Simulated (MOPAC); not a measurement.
**CH3BCl (SMILES C[B]Cl): MNDO**

Aim: the adiabatic ionisation energy of CH3BCl at MNDO, from 2 runs. 

The results are computed with MOPAC 23.2.5.

10 further runs of the same task are left out: 1 that didn't finish, 9 set aside as unsound or not needed.

## Step 1: Starting point

CH3BCl has 6 atoms, charge 0, and is taken as a doublet. As SMILES, `C[B]Cl`. All atoms were displaced at random from a relaxed shape. The run starts from this shape.

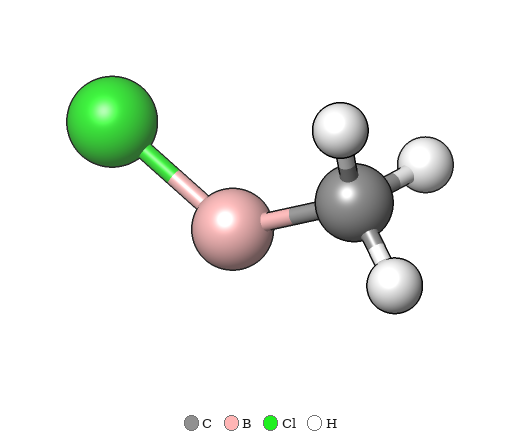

Viewed from a chosen angle; carbon grey, boron pink, chlorine green, hydrogen white.

## Step 2: A structure relaxation at MNDO

run.mop

```
MNDO CYCLES=300 DISP GRADIENTS GNORM=0.02 DOUBLET PRECISE AUX(PRECISION=6) THREADS=1
CH3BCl
C[B]Cl
C     -0.291059 +1     0.333932 +1    -0.329581 +1
B      0.194510 +1    -1.069420 +1     0.163076 +1
Cl     1.457861 +1    -1.362412 +1     1.310099 +1
H     -1.078418 +1     0.641592 +1     0.385947 +1
H      0.478844 +1     1.093587 +1    -0.290332 +1
H     -0.748145 +1     0.312851 +1    -1.287087 +1
```

Run with:

```sh
mopac run.mop
```

run.out:

```text
MOPAC v23.2.5
MNDO CALCULATION RESULTS
[...]
 *  GNORM      - EXIT WHEN GRADIENT NORM DROPS BELOW 0.020
[...]
           Empirical Formula: C H3 B Cl  =     6 atoms
      MOLECULAR POINT GROUP   :   C1
[...]
 CYCLE:     1 TIME:   0.000 TIME LEFT:  2.00D  GRAD.:    77.377 HEAT:-0.7549878
[...]
 CYCLE:    63 TIME:   0.000 TIME LEFT:  2.00D  GRAD.:     0.009 HEAT: -4.295361
[...]
     SCF FIELD WAS ACHIEVED
[...]
                              SUM =         -4.29536 KCAL/MOL = FINAL HEAT OF FORMATION
          TOTAL ENERGY            =       -595.16951 EV
          ELECTRONIC ENERGY       =      -1238.97457 EV
          CORE-CORE REPULSION     =        643.80506 EV
          COSMO AREA              =         95.77 SQUARE ANGSTROMS
          COSMO VOLUME            =         78.93 CUBIC ANGSTROMS
          GRADIENT NORM           =          0.00867          =       0.00354 PER ATOM
          IONIZATION POTENTIAL    =          9.067395 EV
          ALPHA SOMO LUMO (EV)    =         -9.067  0.636
          BETA  SOMO LUMO (EV)    =        -12.774 -0.258
          NO. OF ALPHA ELECTRONS  =          9
          NO. OF BETA  ELECTRONS  =          8
          MOLECULAR WEIGHT        =         61.2977         POINT GROUP:  Cs
[...]
                             CARTESIAN COORDINATES
   1    C       -0.329981179     0.358661778    -0.335768583
   2    B        0.140006701    -0.919974798     0.360772533
   3   Cl        1.518886170    -1.451412898     1.263802222
   4    H       -1.279021415     0.688914030     0.137004919
   5    H        0.407905000     1.184198095    -0.275808946
   6    H       -0.525676574     0.127975744    -1.404173611
           Empirical Formula: C H3 B Cl  =     6 atoms
      MOLECULAR POINT GROUP   :   Cs
[...]
              NET ATOMIC CHARGES AND DIPOLE CONTRIBUTIONS
  ATOM NO.   TYPE          CHARGE      No. of ELECS.   s-Pop       p-Pop
    1          C          -0.082352        4.0824     1.21950     2.86285
    2          B           0.140035        2.8600     1.51706     1.34290
    3         Cl          -0.148630        7.1486     1.97253     5.17610
    4          H           0.033501        0.9665     0.96650
    5          H           0.024310        0.9757     0.97569
    6          H           0.033137        0.9669     0.96686
 DIPOLE           X         Y         Z       TOTAL
 POINT-CHG.    -1.101     0.545    -0.760     1.445
 HYBRID         0.130     0.688    -0.175     0.722
 SUM           -0.971     1.233    -0.936     1.827
[...]
                    (S**2)  =    0.755578
[...]
 * JOB ENDED NORMALLY *
[...]
```

Wall time 0.06 s (1 thread of Intel Xeon 6975P-C (Granite Rapids), shared host).

Step by step:

| step | energy from the first frame kept (eV) | largest force (eV/Å) |
| --- | --- | --- |
| 0 | 0.0000 | 2.0533 |
| 3 | -0.1103 | 0.8898 |
| 6 | -0.1330 | 0.3146 |
| 9 | -0.1497 | 0.1065 |
| 12 | -0.1525 | 0.0579 |
| 15 | -0.1527 | 0.0080 |
| 18 | -0.1527 | 0.0034 |
| 21 | -0.1527 | 0.0158 |
| 24 | -0.1529 | 0.0104 |
| 27 | -0.1531 | 0.0082 |
| 30 | -0.1533 | 0.0562 |
| 33 | -0.1534 | 0.0071 |
| 36 | -0.1534 | 0.0235 |
| 39 | -0.1535 | 0.0030 |
| 42 | -0.1535 | 0.0025 |
| 45 | -0.1535 | 0.0010 |
| 48 | -0.1535 | 0.0038 |
| 51 | -0.1535 | 0.0007 |
| 54 | -0.1534 | 0.0970 |
| 57 | -0.1535 | 0.0403 |
| 60 | -0.1535 | 0.0005 |
| 62 | -0.1535 | 0.0003 |

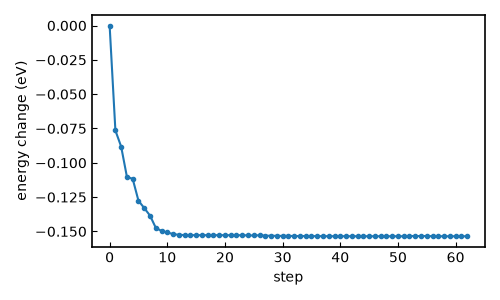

Energy along the run.

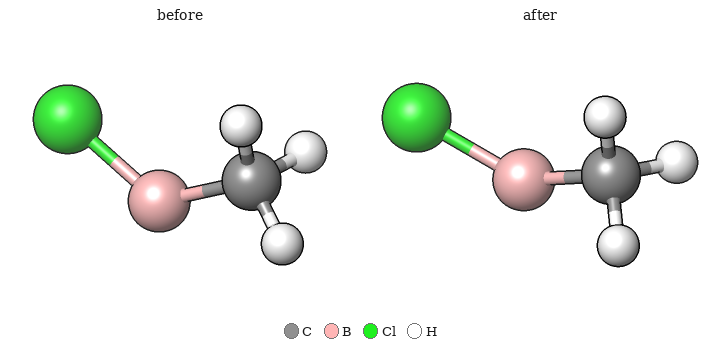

Before and after, at one scale.

After the run. Bond lengths: C1–B2 1.530 Å, B2–Cl3 1.732 Å, C1–H4 1.111 Å, C1–H5 1.109 Å, C1–H6 1.110 Å. Angles: C1–B2–Cl3 137.6°, B2–C1–H4 108.5°, B2–C1–H5 113.2°, B2–C1–H6 108.6°, H4–C1–H5 108.9°, H4–C1–H6 108.7°, H5–C1–H6 108.9°.

## Step 3: The singlet cation: a structure relaxation at MNDO

run.mop

```
CHARGE=1 CYCLES=300 GNORM=0.05 DISP MNDO AUX(PRECISION=9) THREADS=1
optimise of CH3BCl

C -0.329981 1 0.358662 1 -0.335769 1
B 0.140007 1 -0.919975 1 0.360773 1
Cl 1.518886 1 -1.451413 1 1.263802 1
H -1.279021 1 0.688914 1 0.137005 1
H 0.407905 1 1.184198 1 -0.275809 1
H -0.525677 1 0.127976 1 -1.404174 1
```

Run with:

```sh
mopac run.mop
```

run.out:

```text
MOPAC v23.2.5
MNDO CALCULATION RESULTS
[...]
 *  GNORM      - EXIT WHEN GRADIENT NORM DROPS BELOW 0.050
[...]
           Empirical Formula: C H3 B Cl  =     6 atoms
      MOLECULAR POINT GROUP   :   Cs
[...]
 CYCLE:     1 TIME:   0.000 TIME LEFT:  2.00D  GRAD.:   120.645 HEAT:  198.0455
[...]
 CYCLE:    25 TIME:   0.000 TIME LEFT:  2.00D  GRAD.:     0.049 HEAT:  177.7445
[...]
     SCF FIELD WAS ACHIEVED
[...]
                              SUM =        177.74450 KCAL/MOL = FINAL HEAT OF FORMATION
          TOTAL ENERGY            =       -587.27552 EV
          ELECTRONIC ENERGY       =      -1233.35070 EV
          CORE-CORE REPULSION     =        646.07518 EV
          COSMO AREA              =         94.58 SQUARE ANGSTROMS
          COSMO VOLUME            =         76.87 CUBIC ANGSTROMS
          GRADIENT NORM           =          0.04889          =       0.01996 PER ATOM
          IONIZATION POTENTIAL    =         19.765361 EV
          HOMO LUMO ENERGIES (EV) =        -19.765 -7.091
          NO. OF FILLED LEVELS    =          8
          MOLECULAR WEIGHT        =         61.2977         POINT GROUP:  C3v
[...]
                             CARTESIAN COORDINATES
   1    C       -0.389376615     0.357591091    -0.363767314
   2    B        0.476425415    -0.571430412     0.411797774
   3   Cl        1.437284428    -1.602731060     1.272655058
   4    H       -1.363557554     0.480384042     0.165788574
   5    H        0.118885130     1.346789897    -0.451160030
   6    H       -0.564866643    -0.066407295    -1.380563755
           Empirical Formula: C H3 B Cl  =     6 atoms
      MOLECULAR POINT GROUP   :   C3v
[...]
              NET ATOMIC CHARGES AND DIPOLE CONTRIBUTIONS
  ATOM NO.   TYPE          CHARGE      No. of ELECS.   s-Pop       p-Pop
    1          C          -0.023246        4.0232     1.21209     2.81116
    2          B           0.398216        2.6018     1.32574     1.27604
    3         Cl           0.260029        6.7400     1.97127     4.76870
    4          H           0.121678        0.8783     0.87832
    5          H           0.121669        0.8783     0.87833
    6          H           0.121653        0.8783     0.87835
 DIPOLE           X         Y         Z       TOTAL
 POINT-CHG.    -2.195     2.355    -1.966     3.772
 HYBRID         0.103    -0.110     0.092     0.176
 SUM           -2.092     2.245    -1.874     3.596
[...]
 * JOB ENDED NORMALLY *
[...]
```

It took 0.04 s on 1 thread of Intel Xeon 6975P-C (Granite Rapids), shared host.

Steps, from the record of the run:

| step | energy from the first frame kept (eV) | largest force (eV/Å) |
| --- | --- | --- |
| 0 | 0.0000 | 4.0993 |
| 1 | -0.3030 | 3.6283 |
| 2 | -0.3096 | 5.5257 |
| 3 | -0.4346 | 3.5232 |
| 4 | -0.6386 | 1.7728 |
| 5 | -0.6456 | 2.2150 |
| 6 | -0.7268 | 0.9874 |
| 7 | -0.7458 | 0.7468 |
| 8 | -0.7803 | 0.5676 |
| 9 | -0.8182 | 0.8631 |
| 10 | -0.8361 | 0.4066 |
| 11 | -0.8574 | 0.2307 |
| 12 | -0.8772 | 0.1465 |
| 13 | -0.8795 | 0.0986 |
| 14 | -0.8799 | 0.0620 |
| 15 | -0.8801 | 0.0335 |
| 16 | -0.8801 | 0.0182 |
| 17 | -0.8802 | 0.0184 |
| 18 | -0.8802 | 0.0170 |
| 19 | -0.8803 | 0.0191 |
| 20 | -0.8803 | 0.0195 |
| 21 | -0.8803 | 0.0090 |
| 22 | -0.8803 | 0.0052 |
| 23 | -0.8803 | 0.0032 |
| 24 | -0.8803 | 0.0012 |

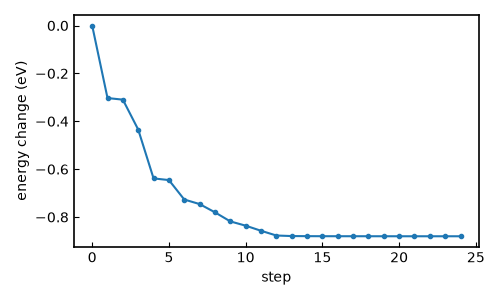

Energy along the run.

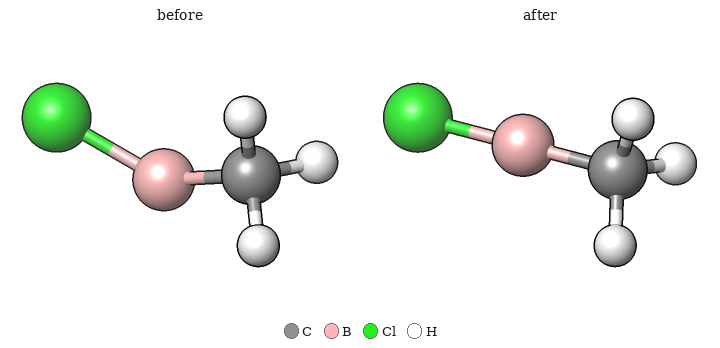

Before and after, at one scale.

After the run. Bond lengths: C1–B2 1.488 Å, B2–Cl3 1.652 Å, C1–H4 1.116 Å, C1–H5 1.116 Å, C1–H6 1.116 Å. Angles: C1–B2–Cl3 180.0°, B2–C1–H4 109.2°, B2–C1–H5 109.2°, B2–C1–H6 109.2°, H4–C1–H5 109.7°, H4–C1–H6 109.7°, H5–C1–H6 109.7°.

## Step 4: Summary of results

At MNDO:

| quantity | value |
| --- | --- |
| run 1, MNDO: total energy at the end | -21.87208 Eh |
| run 1, MNDO: dipole moment | 1.83 D |
| run 1, MNDO: HOMO energy (over α and β) | -9.07 eV |
| run 1, MNDO: LUMO energy (over α and β) | -0.26 eV |
| run 1, MNDO: heat of formation | -4.3 kcal/mol |
| run 1, MNDO: ⟨S²⟩ | 0.756 |
| singlet cation: total energy at the end | -21.58198 Eh |
| singlet cation: HOMO energy | -19.77 eV |
| singlet cation: LUMO energy | -7.09 eV |
| singlet cation: HOMO–LUMO gap | 12.67 eV |
| singlet cation: heat of formation | 177.7 kcal/mol |
| adiabatic ionisation energy (to the singlet cation, no zero-point term) | 7.894 eV |

**Reading.** The adiabatic ionisation energy (to the singlet cation, no zero-point term) is 7.89 eV (762 kJ/mol). The optimisation (run 1, MNDO) took 62 steps and changed the energy by -0.154 eV. The optimisation (singlet cation) took 24 steps and changed the energy by -0.880 eV.
